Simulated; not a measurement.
**Sr on W(100): change of the work function**

Aim: the work function of W(100) at several coverages of Sr (hollow site), and the dipole that each adsorbate carries.

Program: an electronic-structure code. Level of theory: plane-wave DFT, PBE, built-in PAW. Results are calculated unless marked as measured.

**1. Set-up**

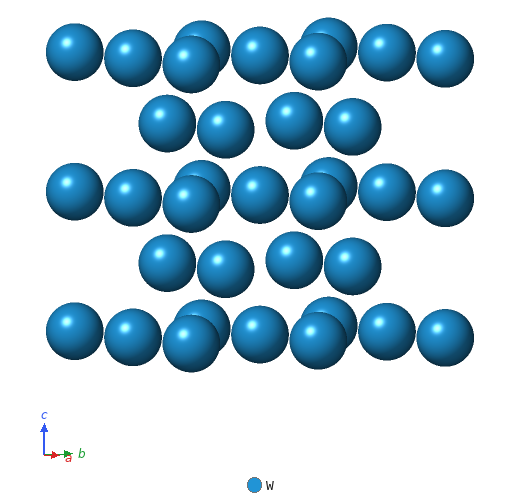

Start, viewed from the side, with the c axis up; tungsten blue. 2×2×1 cells are drawn. Some periodic images of atoms are drawn too.

The cell holds 5 atoms: 5 W. Cell: a = 3.160 Å, b = 3.160 Å, c = 24.320 Å, α = 90.0°, β = 90.0°, γ = 90.0°. Vacuum lies along c.

**2. The clean slab**

The bare slab comes first, as the zero from which every change is counted. The two lowest layers are held at bulk places and the upper ones relax. The dipole correction removes the false field that a one-sided slab makes across the periodic vacuum, so each face gets a flat vacuum level of its own.

File input.yaml:

```yaml
crystal:
  lattice:
    - [3.16, 0.0, 0.0]
    - [0.0, 3.16, 0.0]
    - [0.0, 0.0, 24.32]
  atoms:
    - { symbol: W, position: [0.0, 0.0, 0.3700657895] }
    - { symbol: W, position: [0.5, 0.5, 0.4350328947] }
    - { symbol: W, position: [0.0, 0.0, 0.5] }
    - { symbol: W, position: [0.5, 0.5, 0.5649671053] }
    - { symbol: W, position: [0.0, 0.0, 0.6299342105] }
kpoints:
  mp_grid: { grid: [10, 10, 1] }
hamiltonian:
  xc: pbe
scf:
  occupations: { method: fermi_dirac, width: 0.1 }
  convergence: { dr2_threshold: 1.0e-08 }
efield:
  axis: 3
  dipole_correction: true
  ramp_position: 0.97
  ramp_width: 0.06
relax:
  f_tol: 0.02
  max_steps: 60
  constraints: [{ sites: [0, 1] }]
output:
  write_potential: true
  write_density: true
  volumetric_format: npy
```

Started as:

```bash
dft run input.yaml --threads 4 --pin off --max-ram 12288MiB --backend cpu --events-out ev --progress --plain --runs-dir out
```

Numbers of over 12 decimals in the logs are rounded to 6 here.

The log of the run:

```text
Engine: dft, aarch64-unknown-linux-gnu
Pseudopotentials: kind: paw
Pseudopotential: W, paw, valence charge 14, recommended cutoff 420 eV (normal), W.paw
Functional definition: PBE
  parameter kappa = 0.804
  parameter beta = 0.066725
  exchange = pbe_x(kappa = kappa, mu = beta*pi^2/3)
  correlation = pbe_c(beta = beta)
Crystal: 5 atoms, lattice volume = 242.850 Å³
Basis set: ecut = 420 eV, 4785 PW (Γ), exchange–correlation on 48×48×360 points (8 copies of the dense FFT grid, shifted against one another)
Bands: 42, of which v1, the nominal top of the filled ones, is band 35 counted from 1 (34 counted from 0)
Symmetry: 8 space group operations
k-points: 21 of 100
Non-local potential: W, projectors of the file, l = 0: 3, l = 1: 2, l = 2: 2, l = 3: 1
PAW form: soft (Blöchl's): semilocal exchange-correlation on the pseudo side does not see the compensation charge
PAW one-centre angular grid: W, 590 points (default); XC on 64 Gauss nodes
Initial density: superposition of atomic densities (neutral atoms: chi_scale 0, normalization atom), corrected by the library's trained network
Initial wavefunctions: pseudopotential atomic-orbital guess
Functional: x = pbe(κ = 0.804, μ = 0.219515), c = pbe(β = 0.066725)
SCF iter   1: F=—  HF=-51918.943698 eV  |F-HF|=—  |Δ(HF+E_count)|=         —  Δρ=5.77e-3  dr2=2.38e-1  ethr=1.77e-3  p=0.000 e·Å  D=6.81e-15 V/Å  ΔV_dip=-0.00 eV  dr2_dipole=4.80e-8  V_vac-E_F(+/−)=4.36/4.36 eV  ⟨swp⟩=8.6  Hψ=4224  notcnv=0
efield: sawtooth ramp at fractional position 0.9700 (set: `efield.ramp_position`, or a place that a band, a saddle search or an elastic batch's reference lends), width 0.0600; the density the first Hamiltonian is built on has a dipole p = 0.000 e·Å; the dipole correction subtracts the counter field D = 6.81e-15 V/Å, which shifts the + side's vacuum level by -0.00 eV against the − side's; the planar-averaged density in the ramp window peaks in size at 1.3e-5 e/Å³
preconditioner: auto → LDOS  [metal: Δε(μ)=0.051 eV  Ē_g=4.216 eV  σ=0.100 eV  W_gap=0.13  n_scr=44 (ndim 8)  ℏωp=13.1 eV  f_vac=0.578  D(μ)=6.66/eV (n_scr^D=44)  β→1.0]
SCF iter   2: F=—  HF=-51918.927677 eV  |F-HF|=—  |Δ(HF+E_count)|=   1.60e-2  Δρ=4.23e-3  dr2=9.92e-2  ethr=3.40e-4  p=-0.000 e·Å  D=-4.49e-6 V/Å  ΔV_dip=0.00 eV  dr2_dipole=1.54e-7  V_vac-E_F(+/−)=4.27/4.27 eV  ⟨swp⟩=2.3  Hψ=1521  notcnv=0
SCF iter   3: F=—  HF=-51918.917963 eV  |F-HF|=—  |Δ(HF+E_count)|=   9.71e-3  Δρ=1.05e-3  dr2=7.66e-3  ethr=1.42e-4  p=-0.000 e·Å  D=-1.75e-6 V/Å  ΔV_dip=0.00 eV  dr2_dipole=1.25e-8  V_vac-E_F(+/−)=4.27/4.27 eV  ⟨swp⟩=2.0  Hψ=1340  notcnv=0
SCF iter   4: F=—  HF=-51918.918182 eV  |F-HF|=—  |Δ(HF+E_count)|=   2.18e-4  Δρ=3.29e-4  dr2=3.65e-4  ethr=1.09e-5  p=-0.000 e·Å  D=-2.82e-8 V/Å  ΔV_dip=0.00 eV  dr2_dipole=3.84e-10  V_vac-E_F(+/−)=4.25/4.25 eV  ⟨swp⟩=2.4  Hψ=1204  notcnv=0
SCF iter   5: F=—  HF=-51918.918262 eV  |F-HF|=—  |Δ(HF+E_count)|=   8.08e-5  Δρ=1.30e-4  dr2=2.94e-5  ethr=5.22e-7  p=-0.000 e·Å  D=-2.97e-7 V/Å  ΔV_dip=0.00 eV  dr2_dipole=3.48e-10  V_vac-E_F(+/−)=4.24/4.24 eV  ⟨swp⟩=3.0  Hψ=1372  notcnv=0
SCF iter   6: F=—  HF=-51918.918296 eV  |F-HF|=—  |Δ(HF+E_count)|=   3.34e-5  Δρ=4.90e-5  dr2=6.88e-6  ethr=4.21e-8  p=-0.000 e·Å  D=-2.04e-8 V/Å  ΔV_dip=0.00 eV  dr2_dipole=2.81e-12  V_vac-E_F(+/−)=4.24/4.24 eV  ⟨swp⟩=2.8  Hψ=1605  notcnv=0
SCF iter   7: F=—  HF=-51918.918591 eV  |F-HF|=—  |Δ(HF+E_count)|=   2.95e-4  Δρ=1.24e-5  dr2=3.01e-7  ethr=9.83e-9  p=0.000 e·Å  D=5.29e-8 V/Å  ΔV_dip=-0.00 eV  dr2_dipole=5.86e-12  V_vac-E_F(+/−)=4.24/4.24 eV  ⟨swp⟩=2.6  Hψ=1584  notcnv=0
SCF iter   8: F=—  HF=-51918.918592 eV  |F-HF|=—  |Δ(HF+E_count)|=   1.14e-6  Δρ=3.04e-6  dr2=3.21e-8  ethr=4.30e-10  p=0.000 e·Å  D=4.85e-8 V/Å  ΔV_dip=-0.00 eV  dr2_dipole=3.49e-14  V_vac-E_F(+/−)=4.24/4.24 eV  ⟨swp⟩=3.0  Hψ=1722  notcnv=0
SCF iter   9: F=-51918.918592 eV  HF=-51918.918592 eV  |F-HF|=9.36e-9  |Δ(HF+E_count)|=   8.29e-8  Δρ=9.99e-7  dr2=7.32e-9  ethr=1.43e-11  p=0.000 e·Å  D=6.39e-9 V/Å  ΔV_dip=-0.00 eV  dr2_dipole=2.63e-12  V_vac-E_F(+/−)=4.24/4.24 eV  ⟨swp⟩=11.3  Hψ=6762  notcnv=0
SCF 1 converged in 9 iterations: F = -51918.918592 eV  dr2 = 7.32e-9
  greatest PAW one-centre occupation: 1.000 electrons in one spin orbital (limit 2), on the W atom at site 4 (counted from 0), in its partial waves of l = 0
relax step   1: F+E_penalty+E_count = -51918.91859229 eV  Δ(F+E_penalty+E_count) = +0.000e0 eV  max|allowed force component| = 1.639e0 eV/Å  Δτ_max = 0.0000 Å  (9 SCF iters, accepted)
Initial density: handed on by an earlier stage of this run
Initial wavefunctions: those handed on with the density
SCF iter   1: F=—  HF=-51918.879997 eV  |F-HF|=—  |Δ(HF+E_count)|=         —  Δρ=1.51e-2  dr2=5.56e0  ethr=3.10e-3  p=-0.000 e·Å  D=-1.18e-7 V/Å  ΔV_dip=0.00 eV  dr2_dipole=1.66e0  V_vac-E_F(+/−)=4.29/4.29 eV  ⟨swp⟩=6.5  Hψ=2745  notcnv=0
efield: sawtooth ramp at fractional position 0.9700 (set: `efield.ramp_position`, or a place that a band, a saddle search or an elastic batch's reference lends), width 0.0600; the density the first Hamiltonian is built on has a dipole p = -0.000 e·Å; the dipole correction subtracts the counter field D = -1.18e-7 V/Å, which shifts the + side's vacuum level by +0.00 eV against the − side's; the planar-averaged density in the ramp window peaks in size at 1.6e-6 e/Å³
preconditioner: auto → LDOS  [metal: Δε(μ)=0.005 eV  Ē_g=4.376 eV  σ=0.100 eV  W_gap=0.01  n_scr=44 (ndim 8)  ℏωp=13.1 eV  f_vac=0.587  D(μ)=5.22/eV (n_scr^D=14)  β→1.0]
SCF iter   2: F=—  HF=-51918.741159 eV  |F-HF|=—  |Δ(HF+E_count)|=   1.39e-1  Δρ=5.15e-3  dr2=4.53e-1  ethr=3.10e-3  p=0.010 e·Å  D=7.19e-3 V/Å  ΔV_dip=-0.17 eV  dr2_dipole=4.88e-2  V_vac-E_F(+/−)=4.03/4.20 eV  ⟨swp⟩=2.5  Hψ=1370  notcnv=0
SCF iter   3: F=—  HF=-51918.718245 eV  |F-HF|=—  |Δ(HF+E_count)|=   2.29e-2  Δρ=2.20e-3  dr2=7.77e-2  ethr=6.46e-4  p=0.001 e·Å  D=8.05e-4 V/Å  ΔV_dip=-0.02 eV  dr2_dipole=3.64e-3  V_vac-E_F(+/−)=4.21/4.23 eV  ⟨swp⟩=2.6  Hψ=1355  notcnv=0
SCF iter   4: F=—  HF=-51918.711395 eV  |F-HF|=—  |Δ(HF+E_count)|=   6.85e-3  Δρ=4.65e-4  dr2=2.81e-3  ethr=1.11e-4  p=0.004 e·Å  D=2.81e-3 V/Å  ΔV_dip=-0.07 eV  dr2_dipole=7.59e-4  V_vac-E_F(+/−)=4.16/4.23 eV  ⟨swp⟩=2.4  Hψ=1325  notcnv=0
SCF iter   5: F=—  HF=-51918.711062 eV  |F-HF|=—  |Δ(HF+E_count)|=   3.34e-4  Δρ=1.40e-4  dr2=1.27e-4  ethr=4.02e-6  p=0.004 e·Å  D=2.99e-3 V/Å  ΔV_dip=-0.07 eV  dr2_dipole=1.78e-6  V_vac-E_F(+/−)=4.16/4.23 eV  ⟨swp⟩=2.5  Hψ=1445  notcnv=0
[...]
SCF iter   5: F=—  HF=-51919.038291 eV  |F-HF|=—  |Δ(HF+E_count)|=   1.21e-4  Δρ=1.03e-4  dr2=4.71e-5  ethr=3.83e-6  p=0.006 e·Å  D=4.72e-3 V/Å  ΔV_dip=-0.11 eV  dr2_dipole=1.69e-6  V_vac-E_F(+/−)=4.14/4.25 eV  ⟨swp⟩=2.1  Hψ=1332  notcnv=0
SCF iter   6: F=—  HF=-51919.038293 eV  |F-HF|=—  |Δ(HF+E_count)|=   1.57e-6  Δρ=3.72e-5  dr2=7.12e-6  ethr=6.73e-8  p=0.006 e·Å  D=4.64e-3 V/Å  ΔV_dip=-0.11 eV  dr2_dipole=2.85e-7  V_vac-E_F(+/−)=4.14/4.25 eV  ⟨swp⟩=2.9  Hψ=1694  notcnv=0
SCF iter   7: F=—  HF=-51919.038588 eV  |F-HF|=—  |Δ(HF+E_count)|=   2.96e-4  Δρ=1.66e-5  dr2=1.81e-6  ethr=1.02e-8  p=0.006 e·Å  D=4.57e-3 V/Å  ΔV_dip=-0.11 eV  dr2_dipole=1.37e-7  V_vac-E_F(+/−)=4.14/4.25 eV  ⟨swp⟩=2.2  Hψ=1214  notcnv=0
SCF iter   8: F=—  HF=-51919.038589 eV  |F-HF|=—  |Δ(HF+E_count)|=   2.16e-7  Δρ=4.09e-6  dr2=4.58e-8  ethr=2.59e-9  p=0.006 e·Å  D=4.55e-3 V/Å  ΔV_dip=-0.11 eV  dr2_dipole=3.86e-10  V_vac-E_F(+/−)=4.14/4.25 eV  ⟨swp⟩=2.0  Hψ=1163  notcnv=0
SCF iter   9: F=—  HF=-51919.038589 eV  |F-HF|=—  |Δ(HF+E_count)|=   8.69e-8  Δρ=1.79e-6  dr2=1.89e-8  ethr=1.43e-11  p=0.006 e·Å  D=4.55e-3 V/Å  ΔV_dip=-0.11 eV  dr2_dipole=9.83e-10  V_vac-E_F(+/−)=4.14/4.25 eV  ⟨swp⟩=12.2  Hψ=7250  notcnv=0
SCF iter  10: F=-51919.038589 eV  HF=-51919.038589 eV  |F-HF|=4.23e-9  |Δ(HF+E_count)|=   1.30e-8  Δρ=5.99e-7  dr2=1.70e-9  ethr=1.43e-11  p=0.006 e·Å  D=4.55e-3 V/Å  ΔV_dip=-0.11 eV  dr2_dipole=1.00e-10  V_vac-E_F(+/−)=4.14/4.25 eV  ⟨swp⟩=10.8  Hψ=6273  notcnv=0
SCF 3 converged in 10 iterations: F = -51919.038589 eV  dr2 = 1.70e-9
  greatest PAW one-centre occupation: 1.000 electrons in one spin orbital (limit 2), on the W atom at site 0 (counted from 0), in its partial waves of l = 0
relax step   3: F+E_penalty+E_count = -51919.03858875 eV  Δ(F+E_penalty+E_count) = -1.200e-1 eV  max|allowed force component| = 1.109e-1 eV/Å  Δτ_max = 0.0949 Å  (10 SCF iters, accepted)
SCF iter   1: F=—  HF=-51919.039369 eV  |F-HF|=—  |Δ(HF+E_count)|=         —  Δρ=7.19e-4  dr2=1.77e-2  ethr=2.06e-4  p=0.006 e·Å  D=4.55e-3 V/Å  ΔV_dip=-0.11 eV  dr2_dipole=6.02e-3  V_vac-E_F(+/−)=4.13/4.25 eV  ⟨swp⟩=1.9  Hψ=1348  notcnv=0
efield: sawtooth ramp at fractional position 0.9700 (set: `efield.ramp_position`, or a place that a band, a saddle search or an elastic batch's reference lends), width 0.0600; the density the first Hamiltonian is built on has a dipole p = 0.006 e·Å; the dipole correction subtracts the counter field D = 4.55e-3 V/Å, which shifts the + side's vacuum level by -0.11 eV against the − side's; the planar-averaged density in the ramp window peaks in size at 2.0e-6 e/Å³
preconditioner: auto → LDOS  [metal: Δε(μ)=0.027 eV  Ē_g=4.265 eV  σ=0.100 eV  W_gap=0.07  n_scr=44 (ndim 8)  ℏωp=13.1 eV  f_vac=0.582  D(μ)=6.19/eV (n_scr^D=44)  β→1.0]
SCF iter   2: F=—  HF=-51919.039121 eV  |F-HF|=—  |Δ(HF+E_count)|=   2.48e-4  Δρ=1.91e-4  dr2=2.85e-4  ethr=2.53e-5  p=0.006 e·Å  D=4.61e-3 V/Å  ΔV_dip=-0.11 eV  dr2_dipole=1.17e-5  V_vac-E_F(+/−)=4.14/4.25 eV  ⟨swp⟩=1.2  Hψ=1060  notcnv=0
SCF iter   3: F=—  HF=-51919.039084 eV  |F-HF|=—  |Δ(HF+E_count)|=   3.65e-5  Δρ=1.47e-4  dr2=2.39e-4  ethr=4.07e-7  p=0.006 e·Å  D=4.64e-3 V/Å  ΔV_dip=-0.11 eV  dr2_dipole=1.45e-6  V_vac-E_F(+/−)=4.14/4.25 eV  ⟨swp⟩=3.4  Hψ=1818  notcnv=0
SCF iter   4: F=—  HF=-51919.039064 eV  |F-HF|=—  |Δ(HF+E_count)|=   2.00e-5  Δρ=1.73e-5  dr2=1.82e-6  ethr=3.42e-7  p=0.006 e·Å  D=4.58e-3 V/Å  ΔV_dip=-0.11 eV  dr2_dipole=6.73e-8  V_vac-E_F(+/−)=4.14/4.25 eV  ⟨swp⟩=2.0  Hψ=1140  notcnv=0
SCF iter   5: F=—  HF=-51919.039341 eV  |F-HF|=—  |Δ(HF+E_count)|=   2.76e-4  Δρ=5.75e-6  dr2=1.23e-7  ethr=2.59e-9  p=0.006 e·Å  D=4.55e-3 V/Å  ΔV_dip=-0.11 eV  dr2_dipole=8.20e-9  V_vac-E_F(+/−)=4.14/4.25 eV  ⟨swp⟩=3.0  Hψ=1642  notcnv=0
SCF iter   6: F=—  HF=-51919.039341 eV  |F-HF|=—  |Δ(HF+E_count)|=   2.08e-7  Δρ=2.11e-6  dr2=5.19e-8  ethr=1.43e-11  p=0.006 e·Å  D=4.52e-3 V/Å  ΔV_dip=-0.11 eV  dr2_dipole=1.63e-8  V_vac-E_F(+/−)=4.14/4.25 eV  ⟨swp⟩=12.2  Hψ=7432  notcnv=0
SCF iter   7: F=-51919.039341 eV  HF=-51919.039341 eV  |F-HF|=8.86e-9  |Δ(HF+E_count)|=   6.29e-9  Δρ=8.71e-7  dr2=3.26e-9  ethr=1.43e-11  p=0.006 e·Å  D=4.51e-3 V/Å  ΔV_dip=-0.11 eV  dr2_dipole=1.77e-10  V_vac-E_F(+/−)=4.14/4.25 eV  ⟨swp⟩=9.3  Hψ=6768  notcnv=0
SCF 4 converged in 7 iterations: F = -51919.039341 eV  dr2 = 3.26e-9
relax step   4: F+E_penalty+E_count = -51919.03934085 eV  Δ(F+E_penalty+E_count) = -7.521e-4 eV  max|allowed force component| = 1.137e-2 eV/Å  Δτ_max = 0.0081 Å  (7 SCF iters, accepted)
NSCF: frozen V_eff on 21 k-points
the band table was solved once a step of the walk had ended and its energy, with any forces and stress, was formed, with the checks that follow a solve (4289 applications of the Hamiltonian). They found nothing against the state; the energy, forces and stress were not computed again (output.eigenvalues in the input reference)
WARN: The output density's exchange-correlation potential varies sharply where the density is thin. Do not read a vacuum level from v_tot or v_xc, or from such a field of the output density. On a cell that repeats whose density bears no net charge and no dipole along the vacuum's axis use v_es (v_loc + v_h of the components); under efield.dipole_correction with no amplitude use v_es + v_field, which holds any externa [...]
SCF converged after 7 iterations
Free energy (F): -51919.039341 eV
Harris-Foulkes:  -51919.039341 eV  (|F-HF|=8.86e-9)
Internal energy: -51918.842746 eV  (E = F + TS)
E sigma→0 (E₀):  -51918.941043 eV
Entropy (-TS):   -0.196595 eV (-39.319 meV/atom)
Fermi energy:    4.620243 eV
Dipole field:    D = 0.004493 V/Å  (p = 0.006030 e·Å, saw-weighted, corrected)
Work function:   Φ+ = 4.1402 eV   Φ− = 4.2494 eV
Levels:          The Fermi level and band energies are counted from a zero that moves with the ramp; work functions are not
--- Per-component energies (eV) ---
  E_band       = -1645.525445
  E_kinetic    = 2239.554233
  E_local      = -86120.570797  (includes V_loc(G=0)·N_el)
  E_nonlocal   = 8.038723
  E_hartree    = 42018.601418
  E_xc         = -1327.547464
  E_vxc        = -1184.523890  (∫ρ·V_xc dr)
  E_paw        = -42812.973405  (= ΣΔE_a)
  E_vpaw       = -625.236123  (= ΣTr[D̂ρ^β])
  E_aug_tail   = -0.000292  (compensation charges beyond the density's cutoff)
  E_efield     = 0.000014  (sawtooth field / dipole correction)
  E_vefield    = 0.002352  (∫n·V_field dr)
  E_ewald      = 34076.054825
  E_smearing   = -0.196595  (= −TS)
  E_closure    = 0.000000  (closes the sum)
  Σ components = -51919.039341   (vs F -51919.039341, Δ=0.00e0)
--- Forces (eV/Å), atoms counted from 1 ---
  atom   1  W      0.00000000    -0.00000000     1.20959450
  atom   2  W     -0.00000000    -0.00000000    -1.22296267
  atom   3  W      0.00000000     0.00000000     0.00014571
  atom   4  W      0.00000000    -0.00000000     0.01137142
  atom   5  W      0.00000000    -0.00000000     0.00182161
  max |Σ_I F_I| component: 2.94e-5 eV/Å
--- Band table (eV; the first three rows and the last of 21) ---
  k-point 0: bands = [... 31 lower, 3.9705, 3.9705, 4.2691, 4.4037, 4.5664, 4.7148, 4.7280, 4.7280, ... 3 higher]
  k-point 1: bands = [... 31 lower, 3.9594, 4.0699, 4.0781, 4.2619, 4.4865, 4.7449, 5.3699, 5.3799, ... 3 higher]
  k-point 2: bands = [... 31 lower, 3.7211, 3.7457, 3.8845, 3.9815, 5.0012, 5.2755, 5.4385, 5.6903, ... 3 higher]
  k-point 20: bands = [... 31 lower, 3.6825, 3.6825, 6.3997, 6.3997, 6.4530, 6.5928, 7.0133, 7.0133, ... 3 higher]
--- Relaxed structure (4 steps of the walk, 3 accepted, 0 SCFs on fresh bases) ---
  F+E_penalty+E_count = -51919.03934085 eV   max|allowed force component| = 1.137e-2 eV/Å
  atoms:
    - { symbol: W, position: [0.0, 0.0, 0.3700657895] }
    - { symbol: W, position: [0.500000, 0.500000, 0.435033] }
    - { symbol: W, position: [-1.881749432183087e-19, 0, 0.499874] }
    - { symbol: W, position: [0.500000, 0.500000, 0.567443] }
    - { symbol: W, position: [-5.786327798059582e-18, 0, 0.626065] }
```

The job ended after 19 s (4 threads of Arm Neoverse V2, shared host; peak memory 0.61 GiB; 73 s of CPU time).

Relaxation path:

```csv
step,energy less that of the first step (eV),largest force component (eV/Å)
1,0.0000,1.6387
2,0.2072,2.8808
3,-0.1200,0.1109
4,-0.1207,0.0114
```

Relaxation step 2 was tried and not accepted.

Forces are held to the 8 operations that the run works with; a distortion that breaks them can't arise in this run.

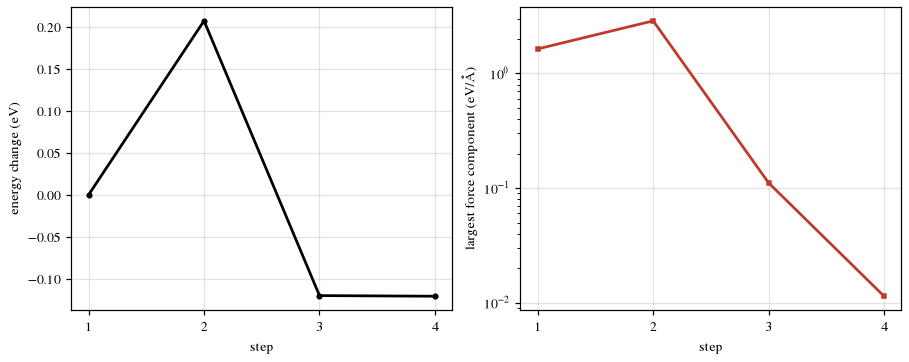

Energy and largest force along the relaxation.

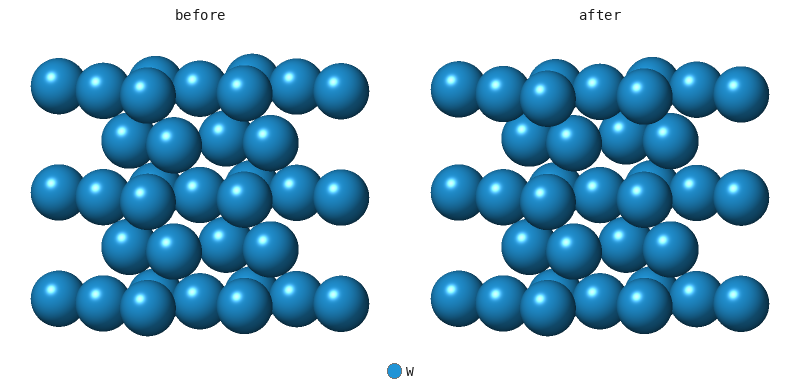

The structure before and after the relaxation, drawn at the same scale.

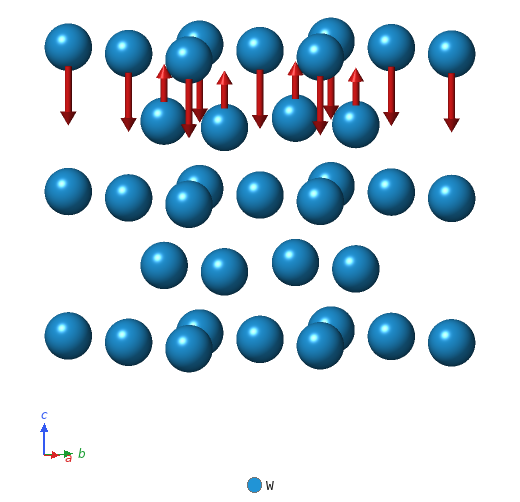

Displacements in the relaxation, exaggerated; the longest in the cell stands for 0.09 Å. 2×2×1 cells are drawn. Some periodic images of atoms are drawn too.

The atoms that moved most (Å):

```csv
atom,dx,dy,dz,length
W5,0.000,0.000,-0.094,0.094
W4,0.000,0.000,0.060,0.060
```

The relaxed structure:

```xyz
5
Lattice="3.1600 0.0000 0.0000 0.0000 3.1600 0.0000 0.0000 0.0000 24.3200" Properties=species:S:1:pos:R:3
W     0.0000    0.0000    9.0000
W     1.5800    1.5800   10.5800
W     0.0000    0.0000   12.1569
W     1.5800    1.5800   13.8002
W     0.0000    0.0000   15.2259
```

Numbers from this step:

| Item | Value |
| --- | --- |
| energy at zero smearing | -51918.9410 eV |
| work function, upper face | 4.140 eV |
| work function, lower face | 4.249 eV |
| dipole along the normal | 0.006030 e·Å |
| step between the vacuum levels | -0.1093 eV |

Running mean over 1.58 Å of the planar mean; the ramp of the sawtooth is left out. Table of electron's electrostatic potential energy less the Fermi level by z:

```csv
z (Å),electron's electrostatic potential energy less the Fermi level (eV)
3,4.25
4,4.25
5,4.24
6,4.16
7,3.41
8,-2.57
9,-11.3
10,-12.3
11,-12.7
12,-12.6
13,-12.0
14,-13.4
15,-13.0
16,-5.09
17,2.80
18,3.99
19,4.12
20,4.14
21,4.14
```

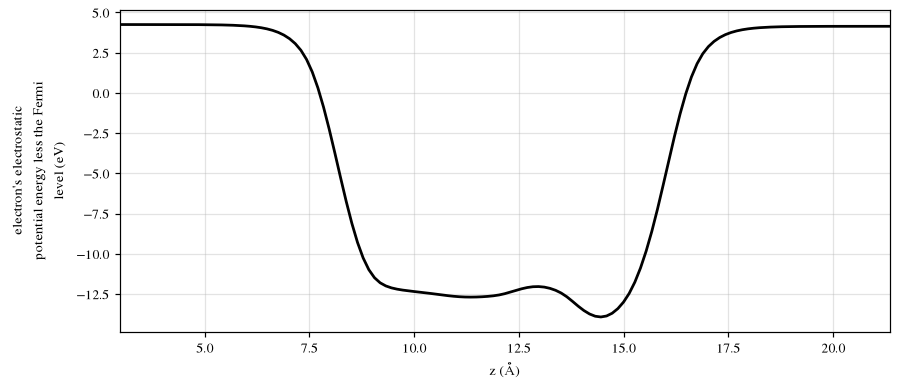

Electron's electrostatic potential energy less the Fermi level, plotted against z.

The relaxation took 4 steps and lowered the energy by 0.12 eV; the largest force on the free atoms ends at 0.011 eV/Å.

The work function of the upper face is 4.14 eV.

(Part 1 of 6 ends here.)

[Logs are printed without paths, hosts, clocks, repeated set-up lines and the standing remarks that a program may print on its own settings, such as how far it seeks lower states.]

[Hosts, paths, dates, database ids (printed as entryN), source tags and the programs' standing remarks are cut or masked in the printed files.]

[Maps of the electrostatic potential energy from the program leave out the sawtooth potential of an applied field or a dipole correction, so their vacuum need not be flat; planar profiles and work functions include it.]
